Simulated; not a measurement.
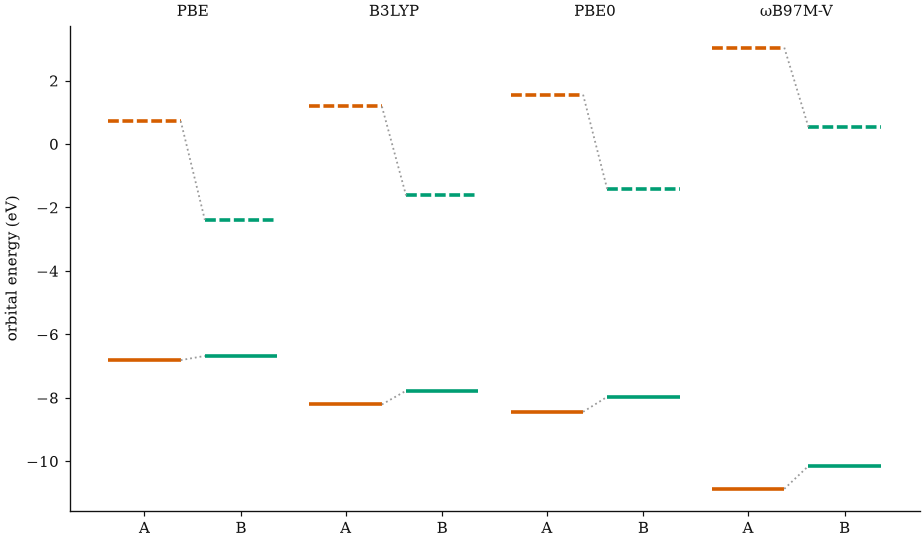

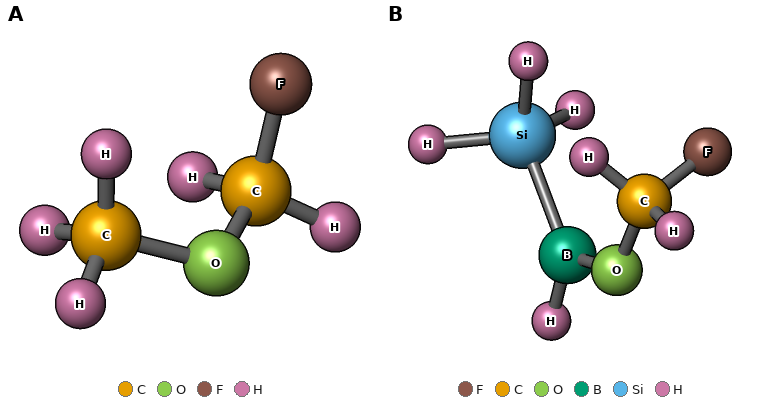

One change: A, C₂H₅FO (SMILES COCF), becomes B, CH₆BFOSi (SMILES FCOB[SiH3]). CH₃ on O is replaced by BSiH₄ (bound through B). HOMO (solid) and LUMO (dashed) computed in def2-TZVPP at PBE0-D4/def2-TZVP geometries, both minima by their frequencies, gas phase. Empty levels above zero depend strongly on the basis.

What does the change do to HOMO and LUMO?

Answer. PBE: the HOMO rises by 0.13 eV, the LUMO falls by 3.12 eV, and the separation goes from 7.54 to 4.29 eV. B3LYP: the HOMO rises by 0.43 eV, the LUMO falls by 2.81 eV, and the separation goes from 9.40 to 6.16 eV. PBE0: the HOMO rises by 0.48 eV, the LUMO falls by 2.98 eV, and the separation goes from 10.00 to 6.54 eV. ωB97M-V: the HOMO rises by 0.72 eV, the LUMO falls by 2.50 eV, and the separation goes from 13.91 to 10.69 eV.

Do the functionals agree on the effect?

Answer. They agree on the direction for both levels; the HOMO shift lies between 0.13 and 0.72 eV and the LUMO shift between −3.12 and −2.50 eV, while the separations themselves differ by up to 6.4 eV between functionals.

Known limits of this run: one conformer of each flexible molecule.
